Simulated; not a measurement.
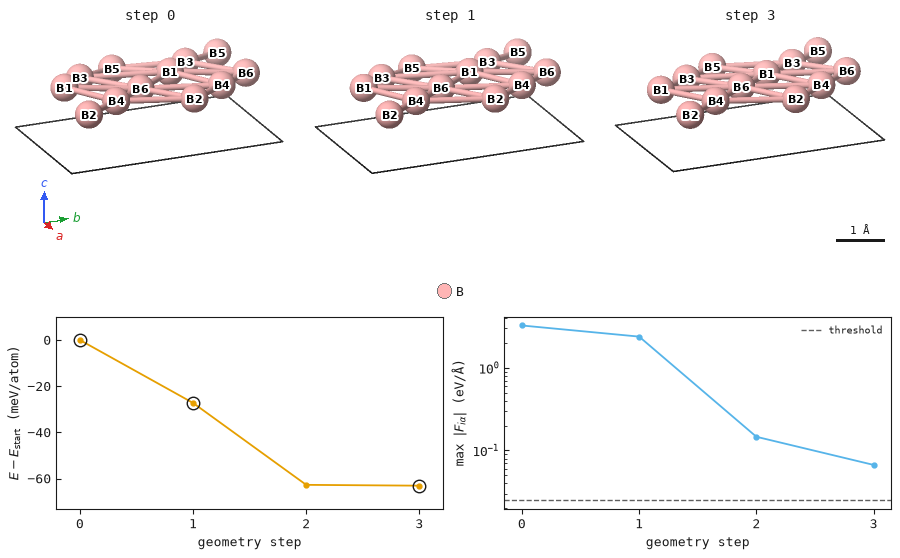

Frames of a relaxation of a free-standing layer of B (a generated structure, set up in P1) (coarse preliminary run), marked on the history of the run. Style: ball-and-stick. Shown: the 1 × 2 repeat of the cell, outlined in the plane, without the vacuum, slightly off an axis.

All numbers below come from an electronic-structure code, DFT PBE, scalar-relativistic, plane waves, PAW.

Input
```yaml
crystal:
  lattice:
    - [5.895275983, -0.896325541, 0.0]
    - [-1.1331586144, 2.7628712157, 0.0]
    - [0.0, 0.0, 23.8]
  atoms:
    - { symbol: B, position: [0.4009045276, 0.2502065678, 0.2971879659] }
    - { symbol: B, position: [0.8951645899, 0.2194689935, 0.2941702138] }
    - { symbol: B, position: [0.2122470075, 0.4971429344, 0.2946763165] }
    - { symbol: B, position: [0.7262480259, 0.5674054689, 0.2942443987] }
    - { symbol: B, position: [0.0580527641, 0.8827849328, 0.2909281757] }
    - { symbol: B, position: [0.554167525, 0.8894222227, 0.2934988119] }
  periodic: [true, true, false]
basis:
  ecutwfc: 420
kpoints:
  mp_grid: { grid: [8, 8, 1] }
hamiltonian:
  xc: pbe
scf:
  occupations: { method: gaussian, width: 0.2 }
  lower_state_search: "off"
output:
  forces: true
  stress: true
  eigenvalues: true
relax:
  adjacent_minimum: "off"
  f_tol: 0.025
  max_steps: 60
  cell: { stress_2d_tol: 0.08 }
```

Command:
```bash
dft run input.yaml --threads 1 --pin off --max-ram 2560MiB --backend cpu --events-out ev --progress --plain --runs-dir out
```

Describe the path.

Answer. The run was cut off at its time limit before the relaxation converged, so the last structure is only a point on the way. B3 moves most relative to the cell and the layer's centre: 0.14 Å at 80° to the normal (−c side). In the plane the drawn cell goes a 5.963 → 5.925 Å (−0.6 %), b 5.972 → 5.941 Å (−0.5 %). Among the contacts that change: B1–B3 1.930 → 1.711 Å, B3–B5 1.576 → 1.709 Å, B3–B5 (another image) 1.808 → 1.720 Å, B1–B3 (another image) 1.633 → 1.714 Å. Bond angles that change, for instance: B1–B3–B2 131.3° → 120.2°, B1–B3–B5 169.6° → 179.6°, B3–B1–B6 169.4° → 178.7°. After 3 geometry steps the energy has fallen by 63.1 meV per atom. The largest force component goes from 3.3 to 0.067 eV/Å. From step 0 to 1: B3 moves most (0.03 Å), energy −27.3 meV per atom. From step 1 to 3: B3 moves most (0.11 Å), energy −35.8 meV per atom.

```
step  E − E(0), meV/atom  largest force component, eV/Å
   0                0.00                         3.2594
   1              -27.26                         2.3903
   2              -62.74                         0.1466
   3              -63.09                         0.0669
```

Timing: the PBE cell relaxation behind this (6 atoms in its input) was stopped at its time limit after 4.3 min of wall time on one thread of Arm Neoverse N1, with a peak memory of 0.52 GiB. The host was shared, and the program was a development build.
